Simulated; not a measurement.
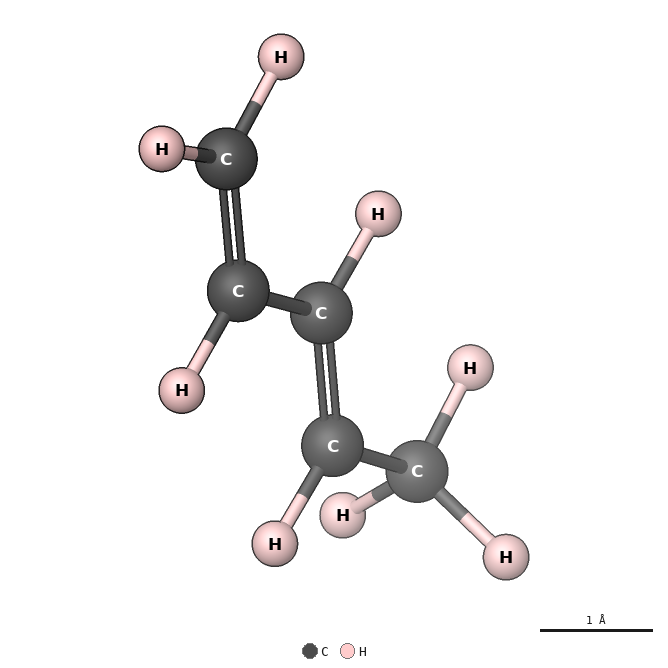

Atoms fade into the background with distance from the viewer. The geometry was computed by an optimisation with PBE-D4/def2-SVP. No frequency run is at hand to confirm it as a minimum. Masses are those of the most abundant isotopes; constants are for the rigid equilibrium geometry.

> Classify the rotor and give the rotational constants (GHz).

An asymmetric top (Cs): A = 28.3, B = 2.13, C = 2.00 GHz. Ray's parameter κ is −0.99, close to the prolate limit.

Run time: a run of the calculation behind this (13 atoms in its input) needed 8 s of wall time on 4 threads of Arm Neoverse V1. The host was shared, and the program was a development build.
